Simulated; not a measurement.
**AlH₂ClF₂: molecular dynamics (part 1 of 3)**

AlH₂ClF₂, computed with RKS B3LYP/cc-pVDZ.

It belongs to a series of runs on one base structure; here: dynamics from the highest image of the converged band. Figures and captions count atoms from 1; the log counts them from 0 in places.

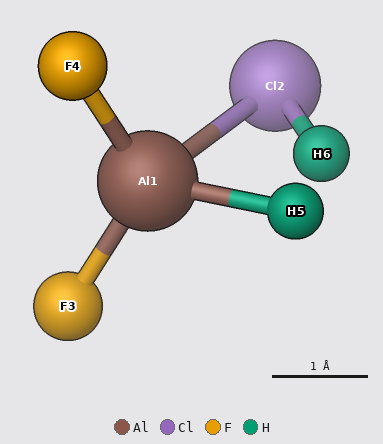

The structure as given in the input (ball-and-stick view, seen at a tilt; atoms are numbered from 1 in the order of the input). Sticks mark near contacts.

## Input
```yaml
crystal:
  periodic: [false, false, false]
  atoms:
    - { symbol: Al, position_ang: [0.016354, -0.386761, -0.071651] }
    - { symbol: Cl, position_ang: [0.01673, 0.069298, 2.309658] }
    - { symbol: F, position_ang: [1.468149, 0.138394, -0.739271] }
    - { symbol: F, position_ang: [-1.464499, 0.067517, -0.727275] }
    - { symbol: H, position_ang: [0.059135, -1.901574, 0.60658] }
    - { symbol: H, position_ang: [0.048032, -1.252473, 1.656959] }
basis:
  gaussian: { orbitals: cc-pVDZ }
hamiltonian:
  xc: b3lyp
md:
  timestep: 0.5
  n_steps: 200
  ensemble: nve
  temperature: 300.0
  initial_velocities: maxwell_boltzmann
  seed: 5519
```

Run as:
```bash
dft run input.yaml --threads 1 --pin off --max-ram 2048MiB --backend cpu --events-out ev --progress --plain --runs-dir out
```

## Output
```
Engine: dft, x86_64-unknown-linux-gnu
Functional definition: B3LYP
  parameter a0 = 0.2
  parameter ax = 0.72
  parameter ac = 0.81
  exchange = (1 - a0 - ax)*slater_x + ax*b88_x + a0*exact_x
  correlation = (1 - ac)*vwn_rpa_c + ac*lyp_c
792 factors; integrals over basis functions are off by at most 4.1e-4 eV
mean field evaluation 1: about -24586.8046 eV, gradient 4.9e1 eV
mean field evaluation 2: about -24577.0969 eV, gradient 9.4e1 eV
mean field evaluation 4: about -24590.6538 eV, gradient 1.2e0 eV
mean field evaluation 8: about -24590.6771 eV, gradient 2.3e-2 eV
mean field -24590.67711821 eV, -903.6907159347 hartree, gradient 1.1e-5 eV, S^2 0.000000; 0 other end points of the search recorded, 0 dependent functions left out
the calculation of the forces begins
reference -24590.67736175 eV, -903.6907248846 hartree; 25, 25 occupied and 49, 49 virtual orbitals, 792 factors
md step     0: t =     0.00 fs  T =   300.0 K  F+E_penalty+E_count = -24590.67711821 eV  E_kin = 0.155112 eV  conserved = -24590.52200621 eV  (25 SCF iters)
these checks for a lower state are left out or cut short: starts, cluster_reference, orbital_swaps, neighbouring_geometries, increment
792 factors; integrals over basis functions are off by at most 4.1e-4 eV
mean field evaluation 16: about -24590.6521 eV, gradient 7.7e-1 eV
mean field -24590.67460959 eV, -903.6906237446 hartree, gradient 1.1e-5 eV, S^2 0.000000; 0 other end points of the search recorded, 0 dependent functions left out
the calculation of the forces begins
reference -24590.67485342 eV, -903.6906327050 hartree; 25, 25 occupied and 49, 49 virtual orbitals, 792 factors
md step     1: t =     0.50 fs  T =   295.2 K  F+E_penalty+E_count = -24590.67460959 eV  E_kin = 0.152609 eV  conserved = -24590.52200014 eV  (28 SCF iters)
[... from here on the SCF iterations and repeated set-up lines of each step are left out, up to the last step ...]
md step     2: t =     1.00 fs  T =   281.6 K  F+E_penalty+E_count = -24590.66755356 eV  E_kin = 0.145587 eV  conserved = -24590.52196653 eV  (28 SCF iters)
md step     3: t =     1.50 fs  T =   260.4 K  F+E_penalty+E_count = -24590.65654559 eV  E_kin = 0.134637 eV  conserved = -24590.52190865 eV  (28 SCF iters)
md step     4: t =     2.00 fs  T =   233.5 K  F+E_penalty+E_count = -24590.64257731 eV  E_kin = 0.120747 eV  conserved = -24590.52183059 eV  (29 SCF iters)
md step     5: t =     2.50 fs  T =   203.5 K  F+E_penalty+E_count = -24590.62696557 eV  E_kin = 0.105228 eV  conserved = -24590.52173775 eV  (29 SCF iters)
md step     6: t =     3.00 fs  T =   173.3 K  F+E_penalty+E_count = -24590.61125604 eV  E_kin = 0.089618 eV  conserved = -24590.52163785 eV  (29 SCF iters)
md step     7: t =     3.50 fs  T =   146.1 K  F+E_penalty+E_count = -24590.59709114 eV  E_kin = 0.075550 eV  conserved = -24590.52154156 eV  (29 SCF iters)
md step     8: t =     4.00 fs  T =   124.9 K  F+E_penalty+E_count = -24590.58603501 eV  E_kin = 0.064573 eV  conserved = -24590.52146209 eV  (29 SCF iters)
md step     9: t =     4.50 fs  T =   112.1 K  F+E_penalty+E_count = -24590.57936392 eV  E_kin = 0.057951 eV  conserved = -24590.52141329 eV  (23 SCF iters)
md step    10: t =     5.00 fs  T =   109.2 K  F+E_penalty+E_count = -24590.57785237 eV  E_kin = 0.056446 eV  conserved = -24590.52140630 eV  (23 SCF iters)
md step    11: t =     5.50 fs  T =   116.4 K  F+E_penalty+E_count = -24590.58160577 eV  E_kin = 0.060160 eV  conserved = -24590.52144592 eV  (23 SCF iters)
md step    12: t =     6.00 fs  T =   132.4 K  F+E_penalty+E_count = -24590.58999291 eV  E_kin = 0.068465 eV  conserved = -24590.52152832 eV  (23 SCF iters)
md step    13: t =     6.50 fs  T =   154.9 K  F+E_penalty+E_count = -24590.60171136 eV  E_kin = 0.080070 eV  conserved = -24590.52164129 eV  (23 SCF iters)
md step    14: t =     7.00 fs  T =   180.3 K  F+E_penalty+E_count = -24590.61498059 eV  E_kin = 0.093214 eV  conserved = -24590.52176708 eV  (24 SCF iters)
md step    15: t =     7.50 fs  T =   204.9 K  F+E_penalty+E_count = -24590.62782063 eV  E_kin = 0.105934 eV  conserved = -24590.52188647 eV  (30 SCF iters)
md step    16: t =     8.00 fs  T =   225.1 K  F+E_penalty+E_count = -24590.63835498 eV  E_kin = 0.116373 eV  conserved = -24590.52198248 eV  (30 SCF iters)
md step    17: t =     8.50 fs  T =   238.0 K  F+E_penalty+E_count = -24590.64508039 eV  E_kin = 0.123038 eV  conserved = -24590.52204241 eV  (30 SCF iters)
md step    18: t =     9.00 fs  T =   241.8 K  F+E_penalty+E_count = -24590.64706822 eV  E_kin = 0.125009 eV  conserved = -24590.52205955 eV  (25 SCF iters)
md step    19: t =     9.50 fs  T =   236.1 K  F+E_penalty+E_count = -24590.64407935 eV  E_kin = 0.122048 eV  conserved = -24590.52203136 eV  (30 SCF iters)
md step    20: t =    10.00 fs  T =   221.7 K  F+E_penalty+E_count = -24590.63659903 eV  E_kin = 0.114638 eV  conserved = -24590.52196060 eV  (30 SCF iters)
md step    21: t =    10.50 fs  T =   201.0 K  F+E_penalty+E_count = -24590.62579234 eV  E_kin = 0.103938 eV  conserved = -24590.52185452 eV  (29 SCF iters)
md step    22: t =    11.00 fs  T =   177.3 K  F+E_penalty+E_count = -24590.61338634 eV  E_kin = 0.091662 eV  conserved = -24590.52172455 eV  (23 SCF iters)
md step    23: t =    11.50 fs  T =   154.5 K  F+E_penalty+E_count = -24590.60148168 eV  E_kin = 0.079895 eV  conserved = -24590.52158636 eV  (23 SCF iters)
md step    24: t =    12.00 fs  T =   137.0 K  F+E_penalty+E_count = -24590.59229802 eV  E_kin = 0.070839 eV  conserved = -24590.52145909 eV  (24 SCF iters)
md step    25: t =    12.50 fs  T =   128.6 K  F+E_penalty+E_count = -24590.58786904 eV  E_kin = 0.066506 eV  conserved = -24590.52136327 eV  (24 SCF iters)
md step    26: t =    13.00 fs  T =   132.3 K  F+E_penalty+E_count = -24590.58971874 eV  E_kin = 0.068400 eV  conserved = -24590.52131825 eV  (24 SCF iters)
md step    27: t =    13.50 fs  T =   149.4 K  F+E_penalty+E_count = -24590.59856456 eV  E_kin = 0.077226 eV  conserved = -24590.52133832 eV  (24 SCF iters)
md step    28: t =    14.00 fs  T =   179.2 K  F+E_penalty+E_count = -24590.61410320 eV  E_kin = 0.092674 eV  conserved = -24590.52142912 eV  (29 SCF iters)
md step    29: t =    14.50 fs  T =   219.2 K  F+E_penalty+E_count = -24590.63493228 eV  E_kin = 0.113346 eV  conserved = -24590.52158585 eV  (29 SCF iters)
md step    30: t =    15.00 fs  T =   264.7 K  F+E_penalty+E_count = -24590.65864499 eV  E_kin = 0.136854 eV  conserved = -24590.52179087 eV  (29 SCF iters)
md step    31: t =    15.50 fs  T =   309.7 K  F+E_penalty+E_count = -24590.68212429 eV  E_kin = 0.160111 eV  conserved = -24590.52201353 eV  (28 SCF iters)
md step    32: t =    16.00 fs  T =   347.8 K  F+E_penalty+E_count = -24590.70204072 eV  E_kin = 0.179830 eV  conserved = -24590.52221024 eV  (28 SCF iters)
md step    33: t =    16.50 fs  T =   373.7 K  F+E_penalty+E_count = -24590.71553676 eV  E_kin = 0.193207 eV  conserved = -24590.52232982 eV  (28 SCF iters)
md step    34: t =    17.00 fs  T =   384.3 K  F+E_penalty+E_count = -24590.72101341 eV  E_kin = 0.198689 eV  conserved = -24590.52232441 eV  (28 SCF iters)
md step    35: t =    17.50 fs  T =   380.4 K  F+E_penalty+E_count = -24590.71882996 eV  E_kin = 0.196658 eV  conserved = -24590.52217150 eV  (28 SCF iters)
md step    36: t =    18.00 fs  T =   366.9 K  F+E_penalty+E_count = -24590.71159072 eV  E_kin = 0.189693 eV  conserved = -24590.52189768 eV  (28 SCF iters)
md step    37: t =    18.50 fs  T =   352.2 K  F+E_penalty+E_count = -24590.70367160 eV  E_kin = 0.182082 eV  conserved = -24590.52158968 eV  (25 SCF iters)
md step    38: t =    19.00 fs  T =   345.2 K  F+E_penalty+E_count = -24590.69987132 eV  E_kin = 0.178503 eV  conserved = -24590.52136806 eV  (30 SCF iters)
md step    39: t =    19.50 fs  T =   352.5 K  F+E_penalty+E_count = -24590.70359488 eV  E_kin = 0.182266 eV  conserved = -24590.52132858 eV  (29 SCF iters)
md step    40: t =    20.00 fs  T =   375.1 K  F+E_penalty+E_count = -24590.71543887 eV  E_kin = 0.193954 eV  conserved = -24590.52148533 eV  (30 SCF iters)
md step    41: t =    20.50 fs  T =   408.5 K  F+E_penalty+E_count = -24590.73298941 eV  E_kin = 0.211226 eV  conserved = -24590.52176292 eV  (30 SCF iters)
md step    42: t =    21.00 fs  T =   444.7 K  F+E_penalty+E_count = -24590.75194897 eV  E_kin = 0.229906 eV  conserved = -24590.52204308 eV  (30 SCF iters)
md step    43: t =    21.50 fs  T =   475.2 K  F+E_penalty+E_count = -24590.76791853 eV  E_kin = 0.245691 eV  conserved = -24590.52222751 eV  (30 SCF iters)
md step    44: t =    22.00 fs  T =   494.4 K  F+E_penalty+E_count = -24590.77791009 eV  E_kin = 0.255636 eV  conserved = -24590.52227422 eV  (30 SCF iters)
md step    45: t =    22.50 fs  T =   500.6 K  F+E_penalty+E_count = -24590.78103352 eV  E_kin = 0.258837 eV  conserved = -24590.52219670 eV  (29 SCF iters)
md step    46: t =    23.00 fs  T =   495.7 K  F+E_penalty+E_count = -24590.77835443 eV  E_kin = 0.256317 eV  conserved = -24590.52203781 eV  (30 SCF iters)
md step    47: t =    23.50 fs  T =   484.3 K  F+E_penalty+E_count = -24590.77226509 eV  E_kin = 0.250418 eV  conserved = -24590.52184671 eV  (30 SCF iters)
md step    48: t =    24.00 fs  T =   472.0 K  F+E_penalty+E_count = -24590.76572606 eV  E_kin = 0.244061 eV  conserved = -24590.52166508 eV  (30 SCF iters)
md step    49: t =    24.50 fs  T =   464.3 K  F+E_penalty+E_count = -24590.76160327 eV  E_kin = 0.240081 eV  conserved = -24590.52152244 eV  (29 SCF iters)
md step    50: t =    25.00 fs  T =   465.6 K  F+E_penalty+E_count = -24590.76218000 eV  E_kin = 0.240742 eV  conserved = -24590.52143814 eV  (28 SCF iters)
md step    51: t =    25.50 fs  T =   478.5 K  F+E_penalty+E_count = -24590.76883040 eV  E_kin = 0.247407 eV  conserved = -24590.52142368 eV  (28 SCF iters)
md step    52: t =    26.00 fs  T =   503.5 K  F+E_penalty+E_count = -24590.78181873 eV  E_kin = 0.260333 eV  conserved = -24590.52148578 eV  (28 SCF iters)
md step    53: t =    26.50 fs  T =   538.8 K  F+E_penalty+E_count = -24590.80019482 eV  E_kin = 0.278570 eV  conserved = -24590.52162508 eV  (28 SCF iters)
md step    54: t =    27.00 fs  T =   580.2 K  F+E_penalty+E_count = -24590.82179719 eV  E_kin = 0.299964 eV  conserved = -24590.52183353 eV  (28 SCF iters)
md step    55: t =    27.50 fs  T =   621.5 K  F+E_penalty+E_count = -24590.84341060 eV  E_kin = 0.321323 eV  conserved = -24590.52208777 eV  (25 SCF iters)
md step    56: t =    28.00 fs  T =   655.3 K  F+E_penalty+E_count = -24590.86116635 eV  E_kin = 0.338823 eV  conserved = -24590.52234303 eV  (28 SCF iters)
md step    57: t =    28.50 fs  T =   674.5 K  F+E_penalty+E_count = -24590.87127385 eV  E_kin = 0.348744 eV  conserved = -24590.52253010 eV  (28 SCF iters)
md step    58: t =    29.00 fs  T =   674.1 K  F+E_penalty+E_count = -24590.87110476 eV  E_kin = 0.348539 eV  conserved = -24590.52256540 eV  (28 SCF iters)
md step    59: t =    29.50 fs  T =   653.9 K  F+E_penalty+E_count = -24590.86045019 eV  E_kin = 0.338068 eV  conserved = -24590.52238244 eV  (29 SCF iters)
md step    60: t =    30.00 fs  T =   619.8 K  F+E_penalty+E_count = -24590.84245403 eV  E_kin = 0.320470 eV  conserved = -24590.52198355 eV  (28 SCF iters)
md step    61: t =    30.50 fs  T =   584.1 K  F+E_penalty+E_count = -24590.82346581 eV  E_kin = 0.301984 eV  conserved = -24590.52148153 eV  (29 SCF iters)
md step    62: t =    31.00 fs  T =   561.2 K  F+E_penalty+E_count = -24590.81125050 eV  E_kin = 0.290169 eV  conserved = -24590.52108197 eV  (29 SCF iters)
md step    63: t =    31.50 fs  T =   562.7 K  F+E_penalty+E_count = -24590.81189451 eV  E_kin = 0.290914 eV  conserved = -24590.52098013 eV  (29 SCF iters)
md step    64: t =    32.00 fs  T =   591.2 K  F+E_penalty+E_count = -24590.82693227 eV  E_kin = 0.305699 eV  conserved = -24590.52123369 eV  (29 SCF iters)
md step    65: t =    32.50 fs  T =   639.8 K  F+E_penalty+E_count = -24590.85251245 eV  E_kin = 0.330792 eV  conserved = -24590.52172054 eV  (29 SCF iters)
md step    66: t =    33.00 fs  T =   694.3 K  F+E_penalty+E_count = -24590.88119376 eV  E_kin = 0.358970 eV  conserved = -24590.52222330 eV  (28 SCF iters)
md step    67: t =    33.50 fs  T =   740.0 K  F+E_penalty+E_count = -24590.90517694 eV  E_kin = 0.382617 eV  conserved = -24590.52256005 eV  (28 SCF iters)
md step    68: t =    34.00 fs  T =   766.7 K  F+E_penalty+E_count = -24590.91908257 eV  E_kin = 0.396424 eV  conserved = -24590.52265900 eV  (29 SCF iters)
md step    69: t =    34.50 fs  T =   770.9 K  F+E_penalty+E_count = -24590.92114071 eV  E_kin = 0.398592 eV  conserved = -24590.52254902 eV  (29 SCF iters)
md step    70: t =    35.00 fs  T =   755.4 K  F+E_penalty+E_count = -24590.91285545 eV  E_kin = 0.390547 eV  conserved = -24590.52230820 eV  (29 SCF iters)
md step    71: t =    35.50 fs  T =   726.9 K  F+E_penalty+E_count = -24590.89785838 eV  E_kin = 0.375839 eV  conserved = -24590.52201903 eV  (28 SCF iters)
md step    72: t =    36.00 fs  T =   694.1 K  F+E_penalty+E_count = -24590.88063649 eV  E_kin = 0.358891 eV  conserved = -24590.52174512 eV  (28 SCF iters)
md step    73: t =    36.50 fs  T =   665.3 K  F+E_penalty+E_count = -24590.86550794 eV  E_kin = 0.343980 eV  conserved = -24590.52152765 eV  (25 SCF iters)
md step    74: t =    37.00 fs  T =   647.0 K  F+E_penalty+E_count = -24590.85593167 eV  E_kin = 0.334541 eV  conserved = -24590.52139045 eV  (28 SCF iters)
md step    75: t =    37.50 fs  T =   643.6 K  F+E_penalty+E_count = -24590.85409367 eV  E_kin = 0.332748 eV  conserved = -24590.52134589 eV  (28 SCF iters)
md step    76: t =    38.00 fs  T =   656.2 K  F+E_penalty+E_count = -24590.86068545 eV  E_kin = 0.339286 eV  conserved = -24590.52139935 eV  (28 SCF iters)
md step    77: t =    38.50 fs  T =   683.3 K  F+E_penalty+E_count = -24590.87481951 eV  E_kin = 0.353271 eV  conserved = -24590.52154855 eV  (30 SCF iters)
md step    78: t =    39.00 fs  T =   720.1 K  F+E_penalty+E_count = -24590.89408779 eV  E_kin = 0.372309 eV  conserved = -24590.52177910 eV  (30 SCF iters)
md step    79: t =    39.50 fs  T =   759.7 K  F+E_penalty+E_count = -24590.91482742 eV  E_kin = 0.392770 eV  conserved = -24590.52205781 eV  (29 SCF iters)
md step    80: t =    40.00 fs  T =   793.7 K  F+E_penalty+E_count = -24590.93269606 eV  E_kin = 0.410371 eV  conserved = -24590.52232462 eV  (29 SCF iters)
md step    81: t =    40.50 fs  T =   814.5 K  F+E_penalty+E_count = -24590.94364751 eV  E_kin = 0.421153 eV  conserved = -24590.52249481 eV  (29 SCF iters)
md step    82: t =    41.00 fs  T =   817.7 K  F+E_penalty+E_count = -24590.94525132 eV  E_kin = 0.422772 eV  conserved = -24590.52247967 eV  (29 SCF iters)
md step    83: t =    41.50 fs  T =   804.1 K  F+E_penalty+E_count = -24590.93800580 eV  E_kin = 0.415772 eV  conserved = -24590.52223333 eV  (29 SCF iters)
md step    84: t =    42.00 fs  T =   781.6 K  F+E_penalty+E_count = -24590.92593047 eV  E_kin = 0.404120 eV  conserved = -24590.52181024 eV  (29 SCF iters)
md step    85: t =    42.50 fs  T =   762.5 K  F+E_penalty+E_count = -24590.91563085 eV  E_kin = 0.394248 eV  conserved = -24590.52138282 eV  (29 SCF iters)
md step    86: t =    43.00 fs  T =   759.1 K  F+E_penalty+E_count = -24590.91365005 eV  E_kin = 0.392479 eV  conserved = -24590.52117119 eV  (29 SCF iters)
md step    87: t =    43.50 fs  T =   777.3 K  F+E_penalty+E_count = -24590.92319461 eV  E_kin = 0.401890 eV  conserved = -24590.52130434 eV  (29 SCF iters)
md step    88: t =    44.00 fs  T =   813.3 K  F+E_penalty+E_count = -24590.94223646 eV  E_kin = 0.420511 eV  conserved = -24590.52172546 eV  (29 SCF iters)
md step    89: t =    44.50 fs  T =   855.1 K  F+E_penalty+E_count = -24590.96434689 eV  E_kin = 0.442117 eV  conserved = -24590.52223034 eV  (29 SCF iters)
md step    90: t =    45.00 fs  T =   888.0 K  F+E_penalty+E_count = -24590.98172196 eV  E_kin = 0.459121 eV  conserved = -24590.52260128 eV  (29 SCF iters)
```

Run time: the B3LYP/cc-pVDZ dynamics run behind this (6 atoms in its input) took 5 min of wall time on one thread of Intel Xeon 6975P-C (Granite Rapids), with a peak memory of 0.17 GiB. The host was shared, so the time is rough. The program was a development build.
